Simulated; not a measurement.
# NO2 (charge −1): frequency calculation

- system: NO2 (nitrite), charge −1, SMILES O=N[O-]
- method: B3LYP/6-31G*, RKS

The geometry was optimised with B3LYP/6-31G*. Figures and captions count atoms from 1; the log counts them from 0 in places.

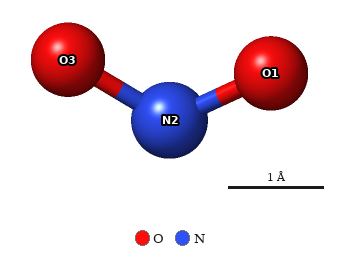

Figure 1. The input geometry (ball-and-stick view, seen at a tilt; atoms are numbered from 1 in the order of the input).

**Results in brief**

```json
{"quantity": "outcome", "value": "converged"}
{"quantity": "total energy", "value": "−205.120393 hartree"}
{"quantity": "basis functions", "value": "45"}
{"quantity": "largest force", "value": "0.000 eV/Å"}
{"quantity": "zero-point energy", "value": "0.007996 hartree"}
{"quantity": "wavenumbers, lowest and highest", "value": "793 and 1377 cm⁻¹"}
{"quantity": "hardware", "value": "1 thread of Arm Neoverse V2, 24 GiB of memory available, shared host"}
{"quantity": "wall time", "value": "2.9 s"}
{"quantity": "peak memory", "value": "0.082 GiB"}
```

**The input**
```yaml
crystal:
  periodic: [false, false, false]
  atoms:
    - {symbol: O, position_ang: [0.324241, 1.010215, 0.290338]}
    - {symbol: "N", position_ang: [0.337582, -0.254317, 0.157510]}
    - {symbol: O, position_ang: [-0.661823, -0.755908, -0.447848]}
basis:
  gaussian:
    orbitals: "6-31G*"
total_charge: -1
phonons:
  temperatures:
    t_min: 298.15
    t_max: 298.15
    t_step: 1
hamiltonian:
  xc: {name: B3LYP}
```

Command:
```bash
dft run input.yaml --threads 1 --pin off --max-ram 3480MiB --events-out events.jsonl --progress --plain --runs-dir runs
```

**What the program printed**
```
Functional definition: B3LYP
  name "B3LYP"
  parameter a0 = 0.2
  parameter ax = 0.72
  parameter ac = 0.81
  exchange = (1 - a0 - ax)*slater_x + ax*b88_x + a0*exact_x
  correlation = (1 - ac)*vwn_rpa_c + ac*lyp_c
433 factors; integrals over basis functions are off by at most 8.4e-5 eV
mean field evaluation 1: about -5579.7135 eV, gradient 3.3e1 eV
mean field evaluation 2: about -5575.3394 eV, gradient 6.2e1 eV
mean field evaluation 4: about -5581.6079 eV, gradient 1.2e0 eV
mean field evaluation 8: about -5581.6101 eV, gradient 3.1e-3 eV
mean field -5581.61014096 eV, -205.1203893289 hartree, gradient 1.1e-5 eV, S^2 0.000000; 0 other end points of the search recorded, 0 dependent functions left out
the calculation of the forces begins
reference -5581.61022949 eV, -205.1203925824 hartree; 12, 12 occupied and 33, 33 virtual orbitals, 433 factors
these checks for a lower state are left out or cut short: stability, starts, cluster_reference, orbital_swaps, neighbouring_geometries, increment
433 factors; integrals over basis functions are off by at most 8.4e-5 eV
mean field evaluation 16: about -5581.6101 eV, gradient 1.2e-1 eV
mean field -5581.61010892 eV, -205.1203881516 hartree, gradient 1.6e-6 eV, S^2 0.000000; 0 other end points of the search recorded, 0 dependent functions left out
the calculation of the forces begins
reference -5581.61019746 eV, -205.1203914056 hartree; 12, 12 occupied and 33, 33 virtual orbitals, 433 factors
these checks for a lower state are left out or cut short: stability, starts, cluster_reference, orbital_swaps, neighbouring_geometries, increment
433 factors; integrals over basis functions are off by at most 8.4e-5 eV
mean field -5581.61010883 eV, -205.1203881484 hartree, gradient 1.5e-6 eV, S^2 0.000000; 0 other end points of the search recorded, 0 dependent functions left out
the calculation of the forces begins
reference -5581.61019735 eV, -205.1203914014 hartree; 12, 12 occupied and 33, 33 virtual orbitals, 433 factors
these checks for a lower state are left out or cut short: stability, starts, cluster_reference, orbital_swaps, neighbouring_geometries, increment
433 factors; integrals over basis functions are off by at most 8.4e-5 eV
mean field evaluation 32: about -5581.6101 eV, gradient 1.4e-4 eV
mean field -5581.61005991 eV, -205.1203863505 hartree, gradient 1.2e-6 eV, S^2 0.000000; 0 other end points of the search recorded, 0 dependent functions left out
the calculation of the forces begins
reference -5581.61014842 eV, -205.1203896034 hartree; 12, 12 occupied and 33, 33 virtual orbitals, 433 factors
these checks for a lower state are left out or cut short: stability, starts, cluster_reference, orbital_swaps, neighbouring_geometries, increment
433 factors; integrals over basis functions are off by at most 8.4e-5 eV
mean field -5581.61006057 eV, -205.1203863749 hartree, gradient 5.1e-7 eV, S^2 0.000000; 0 other end points of the search recorded, 0 dependent functions left out
the calculation of the forces begins
reference -5581.61014912 eV, -205.1203896291 hartree; 12, 12 occupied and 33, 33 virtual orbitals, 433 factors
these checks for a lower state are left out or cut short: stability, starts, cluster_reference, orbital_swaps, neighbouring_geometries, increment
433 factors; integrals over basis functions are off by at most 8.4e-5 eV
mean field -5581.61002245 eV, -205.1203849737 hartree, gradient 3.1e-7 eV, S^2 0.000000; 0 other end points of the search recorded, 0 dependent functions left out
the calculation of the forces begins
reference -5581.61011098 eV, -205.1203882274 hartree; 12, 12 occupied and 33, 33 virtual orbitals, 433 factors
these checks for a lower state are left out or cut short: stability, starts, cluster_reference, orbital_swaps, neighbouring_geometries, increment
433 factors; integrals over basis functions are off by at most 8.4e-5 eV
mean field -5581.61002151 eV, -205.1203849393 hartree, gradient 3.4e-7 eV, S^2 0.000000; 0 other end points of the search recorded, 0 dependent functions left out
the calculation of the forces begins
reference -5581.61011004 eV, -205.1203881926 hartree; 12, 12 occupied and 33, 33 virtual orbitals, 433 factors
Total energy: -5581.61022949 eV, -205.1203925824 hartree
Atom 0 at     0.324241     1.010215     0.290338 Å, force     0.000006     0.000072     0.000011 eV/Å
Atom 1 at     0.337582    -0.254317     0.157510 Å, force     0.000048    -0.000037     0.000023 eV/Å
Atom 2 at    -0.661823    -0.755908    -0.447848 Å, force    -0.000054    -0.000035    -0.000034 eV/Å
Dipole moment:     0.040927    -0.030832     0.019096 e Å
Vibrations: 792.68 1339.64 1377.40 cm⁻¹, zero-point energy 0.217575 eV
```

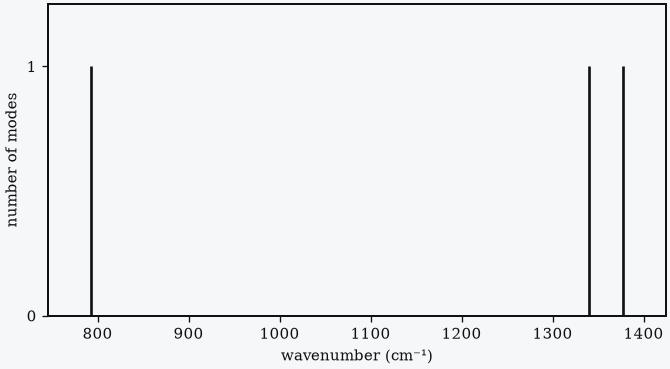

Figure 2. Harmonic vibrational wavenumbers from the force constants; neighbouring modes closer than 3 cm⁻¹ are counted in one stick. 3 modes from 793 to 1377 cm⁻¹, none imaginary.

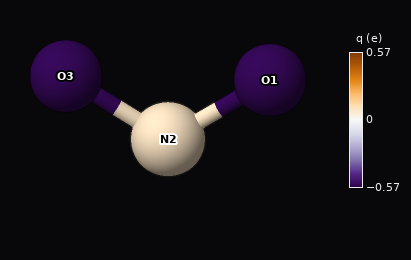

Figure 3. Mulliken charges, as the colour of each atom (ball-and-stick view, seen at a tilt; atoms are numbered from 1 in the order of the input). By element: O −0.54 and N +0.09 e.
